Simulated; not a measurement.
```xyz
14

C     0.6350   -0.4629    1.3657
C     1.5047    0.5825    0.7556
C     0.1149    0.9742    1.2504
N     1.0067   -1.0680    2.6125
Si   -1.2488    1.4291    0.0588
H     1.5399   -0.4178    3.1892
H     0.1769   -1.3242    3.1488
H     0.1943   -1.1870    0.6694
H     1.6946    0.5508   -0.3218
H     2.3617    0.9321    1.3407
H     0.1124    1.5185    2.2033
H    -1.1492    0.5402   -1.1386
H    -2.5939    1.2401    0.6819
H    -1.1455    2.8482   -0.3985
```

Geometry: B3LYP-D3(BJ)/def2-SVP.

Level of theory: isolated molecule in a Gaussian basis; Kohn-Sham density functional theory, functional PBE0.

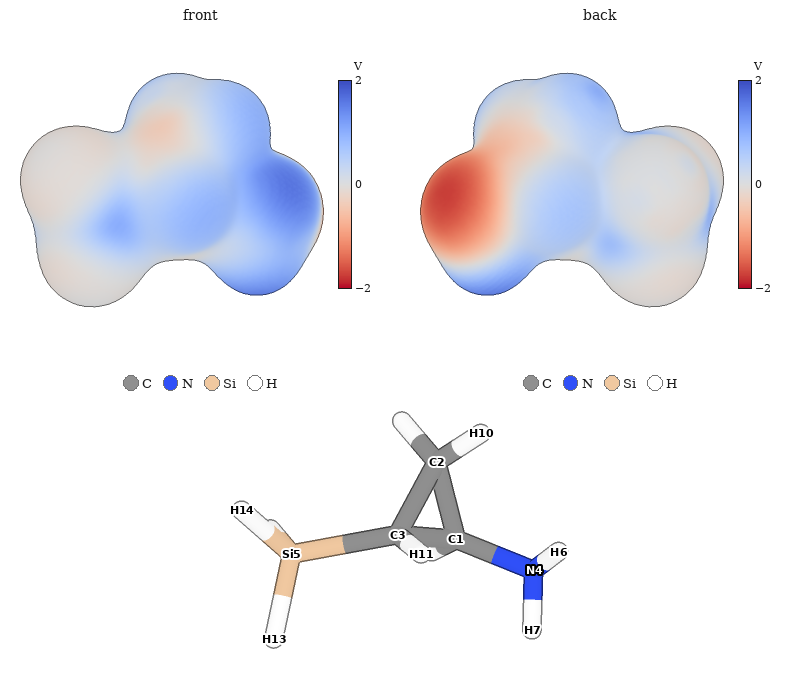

C₃H₉NSi. The electrostatic potential painted on the density surface at 0.002 e/bohr³, seen from the front and from behind; the colour scale runs from red (negative) to blue (positive). The bare structure is drawn below in the same view.

> Describe the electrostatic potential map.

The most negative region (about −1.7 V) lies over N4, the most positive (about +1.6 V) over H6. N4 is a likely acceptor of a hydrogen bond.

> How polar is the molecule by this calculation?

Its dipole moment is 1.17 D.

The run behind this (14 atoms in its input) took 14 s of wall time on 2 threads of AMD EPYC (Zen 3). Command: `dft run input.yaml --threads 2 --pin off --max-ram 5220MiB --events-out events.jsonl --progress --plain --runs-dir runs`. The host was shared, and the program was a development build.
